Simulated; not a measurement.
Input

```
crystal:
  periodic: [false, false, false]
  atoms:
    - {symbol: C, position_ang: [1.080581, -0.715593, 1.778373]}
    - {symbol: C, position_ang: [2.192284, -0.392013, 2.227555]}
    - {symbol: F, position_ang: [-1.183287, 1.306594, 0.163312]}
    - {symbol: K, position_ang: [-1.467466, -0.979386, 0.625926]}
    - {symbol: Na, position_ang: [0.643211, 1.507592, 0.985764]}
    - {symbol: H, position_ang: [3.168693, -0.225566, 2.652802]}
basis:
  gaussian:
    orbitals: def2-TZVPD
hamiltonian:
  xc: pbe0
output: {forces: true, orbitals: {seedname: orbitals}}
```

Run with:

```sh
dft run input.yaml --threads 2 --pin off --max-ram 4350MiB --events-out events.jsonl --progress --plain --runs-dir runs
```

Geometry: B3LYP-D3(BJ)/def2-SVP.

Method: isolated molecule in a Gaussian basis; Kohn-Sham density functional theory, functional PBE0.

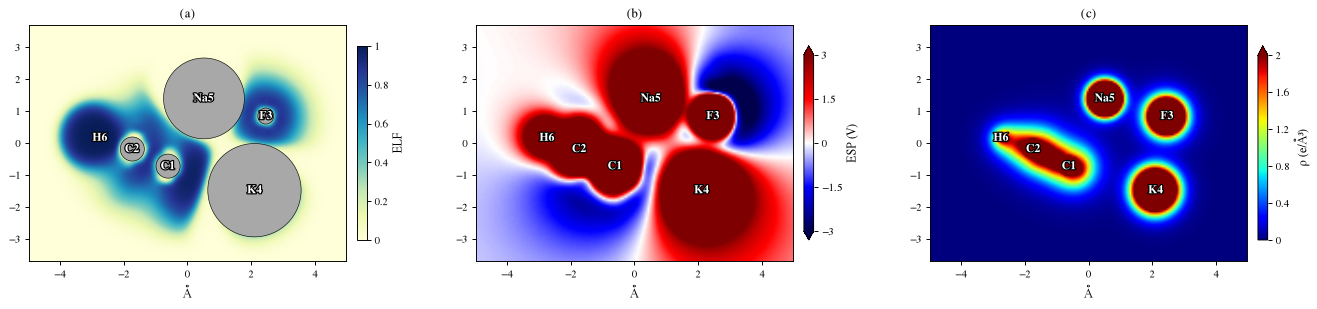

C₂HFKNa. (a) electron localisation function; (b) electrostatic potential; (c) electron density on the molecular plane. Grey discs cover the atomic cores in the ELF map.

Question: What does the map show?

Answer:
- Atoms in the plane: C, F, K, Na and H.
- C–C (1.24 Å): ρ at the midpoint is about 2.7 e/Å³; the ELF peaks at about 0.85 between the atoms; a multiple bond.
- Na–F (2.01 Å): ρ is about 0.32 e/Å³ halfway; the ELF peaks at about 0.85 in the valence shell of F, 0.6 Å from its nucleus, and is about 0.10 at the midpoint (a largely ionic contact).
- K–F (2.35 Å): ρ is about 0.25 e/Å³ halfway; the ELF is about 0.05 at the midpoint (a closed-shell, largely ionic contact).
- C–Na (2.40 Å): the density is about 0.17 e/Å³ at the midpoint; the ELF peaks at about 0.70 in the valence shell of C, 0.8 Å from its nucleus, and is about 0.20 at the midpoint.
- C–K (2.81 Å): ρ is about 0.14 e/Å³ halfway; the ELF peaks at about 1 in the valence shell of C, 0.8 Å from its nucleus, and is about 0.10 at the midpoint.
- Outside the dense part of the molecule the potential is most negative (−3.5 V) near F3.

Run time: the run behind this (6 atoms in its input) needed 7.8 s of wall time on 2 threads of Arm Neoverse V1. The host was shared, so the time is rough. The program was a development build.
